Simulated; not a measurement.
Si2 (disilicon): the energy, rung by rung

Si2 has 2 atoms, charge 0, and is taken as a triplet. SMILES: `[Si]=[Si]`. The shape is that of a GFN2-xTB optimisation.

```xyz
2

Si    0.0000    0.0000    0.0000
Si    0.0000    0.0000    2.1742
```

Each level gives the energy change with the Si1–Si2 bond stretched from 2.174 to 3.261 Å (eV). The values are calculated.

| level | kind | program | value (eV) | CPU time (all runs) |
| --- | --- | --- | --- | --- |
| UHF/6-31G | Hartree–Fock | unnamed code | 0.76 | 2.7 s |
| UBLYP/6-31G | GGA | unnamed code | 1.22 | 16 s |
| U-r2SCAN/6-31G | meta-GGA | unnamed code | 1.63 | 53 s |
| U-r2SCAN0/6-31G | hybrid meta-GGA | unnamed code | 1.75 | 32 s |
| UCAM-B3LYP/6-31G | range-separated hybrid | unnamed code | 1.59 | 17 s |
| UB2PLYP/6-31G | double hybrid | unnamed code | 1.58 | 15 s |
| RPA@PBE/6-31G | RPA | unnamed code | 0.91 | 19 s |
| UMP2/6-31G | perturbation theory | unnamed code | 1.42 | 5.2 s |

The first shape isn't each level's own minimum. The values span 0.76 to 1.75 eV. Spin contamination of the reference (⟨S²⟩ at least 0.1 too high) touches UHF/6-31G, U-r2SCAN0/6-31G, UB2PLYP/6-31G, UMP2/6-31G. All rows use very small basis sets, so none should be taken for the real molecule's value. CPU times are rough (shared hosts): they show what a rung costs within a factor of a few.

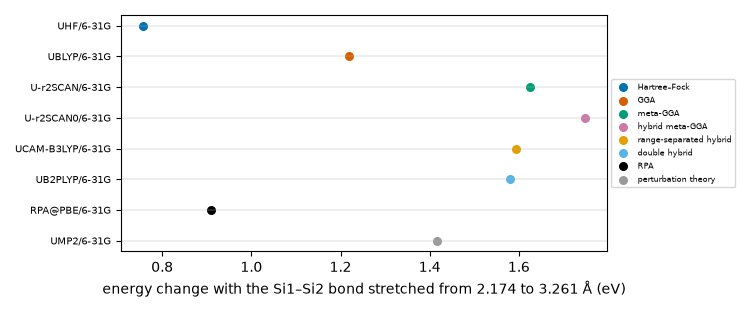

The values of the table, level by level.

Hardware for the timed run behind this: one thread of Arm Neoverse V1. The machine was shared, and the program was a development build.
